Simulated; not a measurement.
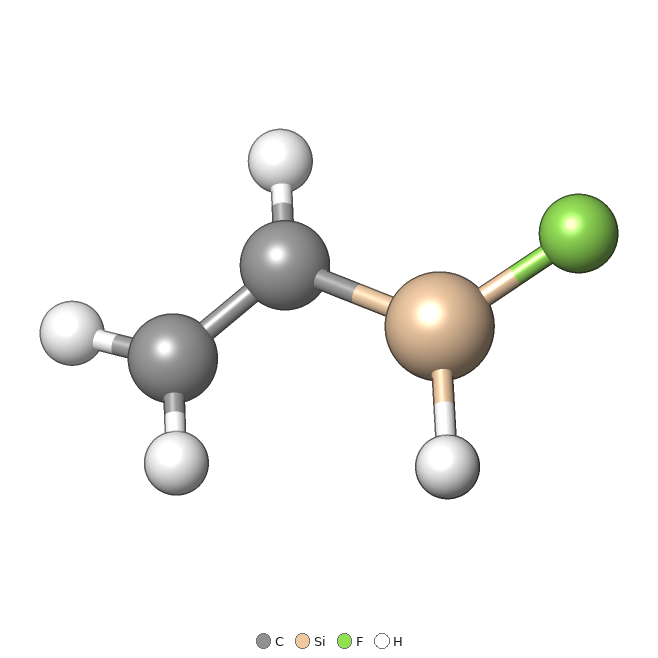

Source: calculation with the program.

Rendered structure (ball-and-stick style). Every bond is drawn as one stick, whatever its order.

State: charge +1, singlet.

> What is the molecular formula?

C₂H₄FSi⁺, 8 atoms: 2 carbon, 4 hydrogen, 1 fluorine and 1 silicon.

> How many atoms are distinct by symmetry?

8: 1 C, 1 C, 1 Si, 1 F, 1 H, 1 H, 1 H, 1 H.

Run time: the PBE0-D4/def2-TZVP relaxation behind this (8 atoms in its input) needed 74 s (wall time) on 2 threads of AMD EPYC 7B13. The host was shared, and the program was a development build.
